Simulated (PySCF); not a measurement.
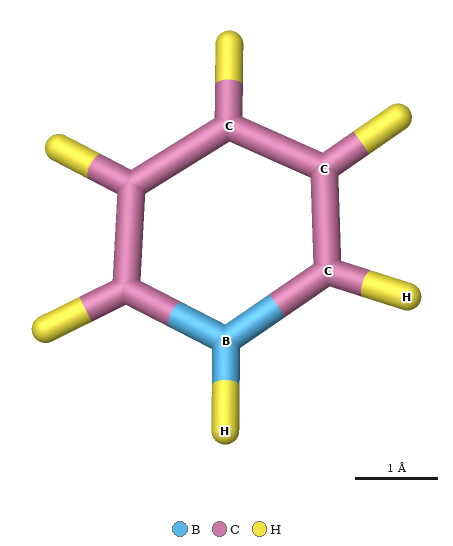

Figure 1. The structure as given in the input (stick view, seen at a tilt).

**Excited-state calculation, with input and output: C$_{5}$H$_{6}$B (charge −1)**

- system: C$_{5}$H$_{6}$B, charge −1, SMILES [bH-]1ccccc1
- method: TDA PBE0/def2-TZVP, vertical, gas phase, core orbitals frozen in the response (PySCF 2.14.0)

The geometry comes from this level: GFN2-xTB. It belongs to a series of runs on one base structure; here: PBE0/def2-TZVP; 25 states, TDA.

## Input
```
{"job": {"kind": "uv", "xc": "PBE0", "basis": "def2-TZVP", "nstates": 25, "ntriplets": 5, "tda": true}, "charge": -1, "multiplicity": 1}
B      1.015252     1.099445     0.032784
C      1.395439    -0.353489    -0.030704
C      0.418632    -1.328168    -0.060644
C     -0.935914    -1.013928    -0.034656
C     -1.358816     0.309563     0.024502
C     -0.464899     1.360559     0.058348
H      1.832037     1.984981     0.060908
H      2.432269    -0.713934    -0.055848
H      0.690236    -2.389869    -0.106927
H     -1.675882    -1.814994    -0.060420
H     -2.439808     0.494889     0.042848
H     -0.907347     2.364259     0.103783
```

The first line tells a small driver script what to run in PySCF; the rest is the geometry in Å.

Launch command:
```bash
OMP_NUM_THREADS=1 python <driver script> task.json out
```

## What the program printed
```
coarse grid: 10240 points
cycle   1  E = -218.6978627132  dE =  8.663e-01  |g| = 6.516e-01  |ddm| = 2.822e+00
cycle   2  E = -218.5855363687  dE =  1.123e-01  |g| = 9.288e-01  |ddm| = 2.910e+00
cycle   3  E = -218.8346380862  dE = -2.491e-01  |g| = 7.431e-02  |ddm| = 2.189e+00
cycle   4  E = -218.8350774137  dE = -4.393e-04  |g| = 6.069e-02  |ddm| = 1.097e-01
cycle   5  E = -218.8360241150  dE = -9.467e-04  |g| = 1.266e-02  |ddm| = 6.142e-02
cycle   6  E = -218.8360698313  dE = -4.572e-05  |g| = 3.289e-03  |ddm| = 1.391e-02
cycle   7  E = -218.8360730286  dE = -3.197e-06  |g| = 3.422e-04  |ddm| = 3.462e-03
final grid: 99480 points
cycle   8  E = -218.8216228369  dE = -4.764e-05  |g| = 7.132e-03  |ddm| = 8.513e-02
cycle   9  E = -218.8216142347  dE =  8.602e-06  |g| = 9.055e-03  |ddm| = 1.989e-02
cycle  10  E = -218.8216365330  dE = -2.230e-05  |g| = 5.215e-04  |ddm| = 1.038e-02
cycle  11  E = -218.8216365842  dE = -5.119e-08  |g| = 2.683e-04  |ddm| = 7.543e-04
cycle  12  E = -218.8216366042  dE = -2.000e-08  |g| = 1.035e-04  |ddm| = 3.592e-04
cycle  13  E = -218.8216366071  dE = -2.856e-09  |g| = 2.331e-05  |ddm| = 1.059e-04
cycle  14  E = -218.8216366072  dE = -1.414e-10  |g| = 3.454e-06  |ddm| = 2.530e-05
```

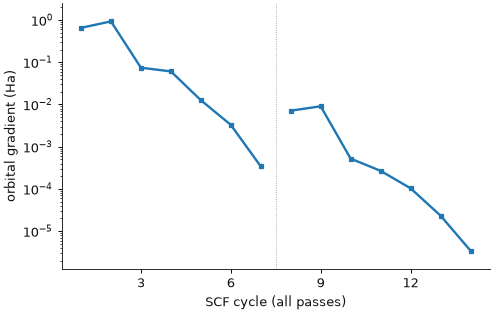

Figure 2. Convergence of the self-consistent field: orbital gradient against the SCF cycle. The dotted line marks the change from a coarse to the final integration grid. The first 7 cycles use a coarse grid, the final grid takes over at cycle 8, and the field converges after 14 cycles in all.

```
converged SCF energy = -218.8216366072

Static polarisability (au): isotropic 82.903, principal 53.842 94.455 100.411

Singlet excitations
state   eV       nm        f      main configurations
  1   4.9137    252.3   0.01036   H->L+1 0.99
  2   5.1045    242.9   0.10977   H->L 0.75, H-1->L+2 0.22
  3   5.5298    224.2   0.17783   H->L+2 0.84, H-1->L 0.12
  4   5.5605    223.0   0.00000   H->L+3 0.98
  5   5.6781    218.4   0.06723   H->L+4 0.99
  6   6.0948    203.4   0.02517   H->L+5 0.97
  7   6.1872    200.4   0.00000   H-1->L+1 0.96
  8   6.2525    198.3   0.00000   H->L+6 0.98
  9   6.5938    188.0   0.00631   H->L+7 0.65, H-2->L 0.31
 10   6.6279    187.1   0.00111   H-2->L 0.67, H->L+7 0.28
 11   6.8457    181.1   0.01898   H-1->L+3 0.91
 12   6.8938    179.8   0.44271   H-1->L 0.62, H->L+9 0.28
 13   6.9097    179.4   0.00001   H-2->L+2 0.70, H-3->L 0.29
 14   6.9998    177.1   0.00001   H-3->L 0.69, H-2->L+2 0.28
 15   7.0351    176.2   0.00000   H-1->L+4 0.93
 16   7.2011    172.2   0.53806   H-1->L+2 0.67, H->L 0.17
 17   7.3190    169.4   0.01572   H-3->L+2 0.97
 18   7.4068    167.4   0.07660   H-2->L+1 0.91
 19   7.4216    167.1   0.00002   H-1->L+5 0.95
 20   7.5162    165.0   0.00003   H-1->L+6 0.63, H->L+8 0.35
 21   7.5887    163.4   0.00485   H->L+8 0.63, H-1->L+6 0.34
 22   7.7102    160.8   0.07059   H-3->L+1 0.92
 23   7.8962    157.0   0.20673   H-2->L+3 0.56, H->L+9 0.27
 24   7.9132    156.7   0.00000   H-1->L+7 0.94
 25   8.0277    154.4   0.14007   H-2->L+3 0.37, H->L+9 0.35, H-1->L 0.12

Triplet excitations (Tamm-Dancoff, eV): 3.7251 3.8812 4.6495 4.8270 5.5015
```

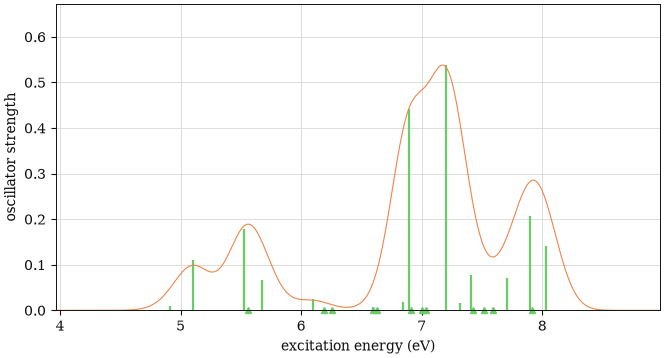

Figure 3. Computed excitations as sticks (degenerate states added up, dark ones marked on the axis), with a Gaussian envelope of 0.35 eV full width at half maximum, scaled to the tallest. Of the 25 states the lowest lies at 4.91 eV (f = 0.010); the strongest line is at 7.20 eV, or 172 nm (f = 0.538).

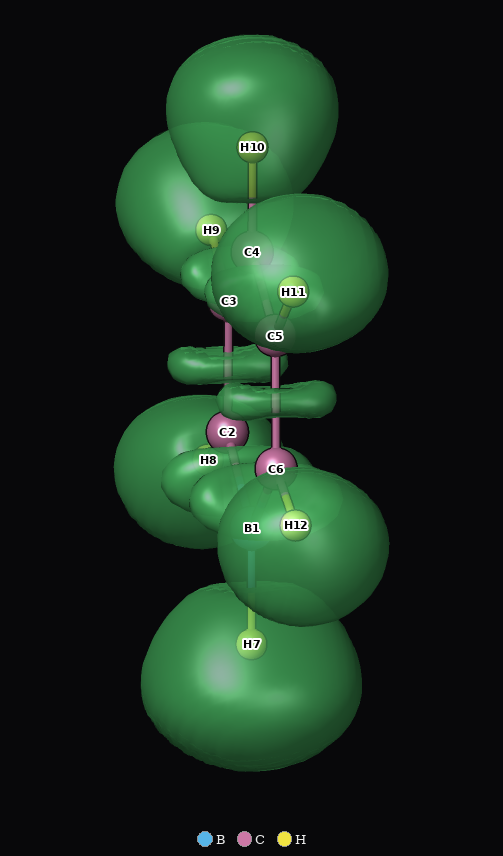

Figure 4. Isosurface of the electron localisation function at 0.85 (green), seen at an oblique angle. Only the valence region is drawn (cores and ρ < 0.01 e/Å³ removed).

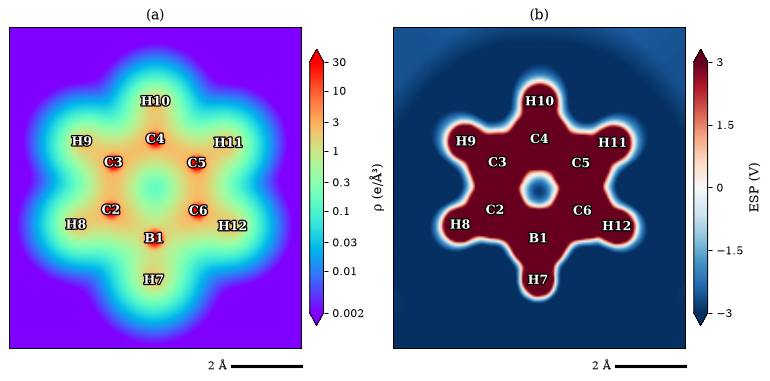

Figure 5. (a) electron density; (b) molecular electrostatic potential on the molecular plane. The section cuts through B, C and H sites. C–B (1.50 Å): ρ is about 1.6 e/Å³ halfway. C–H (1.09 Å): ρ is about 1.9 e/Å³ halfway.

## Key numbers

```csv
quantity,value
outcome,converged
total energy,−218.821637 hartree
HOMO,−0.54 eV
LUMO,5.27 eV
mean polarisability,82.90 a.u.
lowest singlet excitation,4.91 eV
hardware,"1 CPU thread, shared host"
wall time,32 s
peak memory,0.81 GiB
```

## Notes

Settings chosen away from the usual ones: PBE0/def2-TZVP; 25 states, TDA. The basis has no diffuse functions, and an anion's excited states can lie above the energy that detaches an electron; such roots aren't bound states.

Hardware used: one thread of Intel Xeon Platinum 8375C. The machine was shared with other jobs.
